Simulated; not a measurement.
**Ta3Se: one candidate structure**

Where does Ta3Se go from the start given, anti-AlF3 type (R-3c, No. 167)?

Method: DFT PBE, scalar-relativistic, plane waves, PAW.

## 1. Starting point

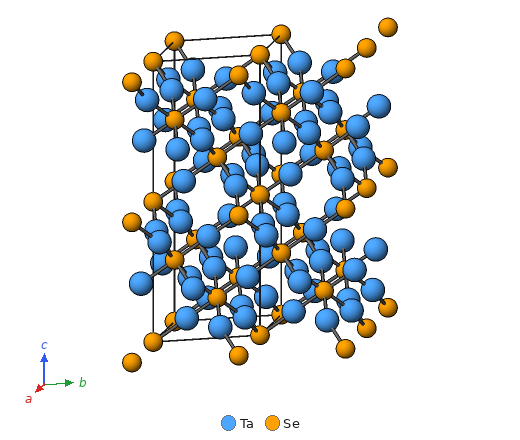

The starting structure, seen slightly off an axis (tantalum blue, selenium orange). 2×2×1 cells are drawn. Atoms on the faces are drawn again on the opposite ones. The cell drawn here is the conventional one.

Structure file:

```
CELL_PARAMETERS angstrom
3.05685 1.76488 5.14433
-3.05685 1.76488 5.14433
0.00000 -3.52975 5.14433
ATOMIC_POSITIONS crystal
Ta 0.17750 0.32250 0.75000
Ta 0.75000 0.17750 0.32250
Ta 0.32250 0.75000 0.17750
Ta 0.82250 0.67750 0.25000
Ta 0.25000 0.82250 0.67750
Ta 0.67750 0.25000 0.82250
Se 0.50000 0.50000 0.50000
Se 0.00000 0.00000 0.00000
```

## 2. A first look at the start

input.yaml reads:

```yaml
crystal:
  lattice:
    - [3.0568537514, 1.7648753362, 5.1443297509]
    - [-3.0568537514, 1.7648753362, 5.1443297509]
    - [0.0, -3.5297506724, 5.1443297509]
  atoms:
    - { symbol: Ta, position: [0.1775, 0.3225, 0.75] }
    - { symbol: Ta, position: [0.75, 0.1775, 0.3225] }
    - { symbol: Ta, position: [0.3225, 0.75, 0.1775] }
    - { symbol: Ta, position: [0.8225, 0.6775, 0.25] }
    - { symbol: Ta, position: [0.25, 0.8225, 0.6775] }
    - { symbol: Ta, position: [0.6775, 0.25, 0.8225] }
    - { symbol: Se, position: [0.5, 0.5, 0.5] }
    - { symbol: Se, position: [0.0, 0.0, 0.0] }
basis:
  ecutwfc: 420
kpoints:
  mp_grid: { grid: [6, 6, 6] }
hamiltonian:
  xc: pbe
scf:
  occupations: { method: gaussian, width: 0.1 }
  lower_state_search: "off"
output:
  forces: true
  stress: true
  eigenvalues: true
```

Log, cut to the lines that bear on the results:

```text
Warning: RAYON_NUM_THREADS=1 ignored (pool sized by the plan → 1); use --threads N
[...]
Pseudopotentials: kind: paw
Pseudopotential: Ta, paw, valence charge 13, recommended cutoff 420 eV (normal), Ta.paw
Pseudopotential: Se, paw, valence charge 16, recommended cutoff 420 eV (normal), Se.paw
Functional definition: PBE
[...]
Crystal: 8 atoms, lattice volume = 166.521 Å³
Basis set: ecut = 420 eV, 3251 PW (Γ), exchange–correlation on 90×90×90 points (8 copies of the dense FFT grid, shifted against one another)
Bands: 66, of which v1, the nominal top of the filled ones, is band 55 counted from 1 (54 counted from 0)
Symmetry: 12 space group operations
Space group: R-3c (ITA 167), of the structure as read, at distance tolerance 5.5e-5 Å
[...]
Entropy (-TS):   -0.028992 eV (-3.624 meV/atom)
Fermi energy:    14.879291 eV
[...]
--- Forces (eV/Å), atoms counted from 1 ---
  atom   1  Ta    -3.33336538     0.00000000    -0.00000000
  atom   2  Ta     1.66668269    -2.88677910    -0.00000000
  atom   3  Ta     1.66668269     2.88677910     0.00000000
  atom   4  Ta     3.33336538    -0.00000000     0.00000000
  atom   5  Ta    -1.66668269     2.88677910     0.00000000
  atom   6  Ta    -1.66668269    -2.88677910    -0.00000000
  atom   7  Se    -0.00000000     0.00000000     0.00000000
  atom   8  Se    -0.00000000     0.00000000    -0.00000000
[...]
--- Stress (GPa, compression-positive) ---
       34.612900       0.000000      -0.000000
        0.000000      34.612900      -0.000000
       -0.000000      -0.000000      33.200443
  P = ⅓ Tr σ = 34.1421 GPa (341.421 kbar)
--- Band table (eV; the first three rows and the last of 32) ---
[...]
```

It took 18 s on 1 thread of an Arm CPU, shared host; peak memory 0.57 GiB.

The probe gives pressure 34.1 GPa, largest force 3.33 eV/Å, gap on this mesh none (metal). Stress or forces are large, so a loose relaxation on a coarse mesh comes first.

[end of part 1 of 3]
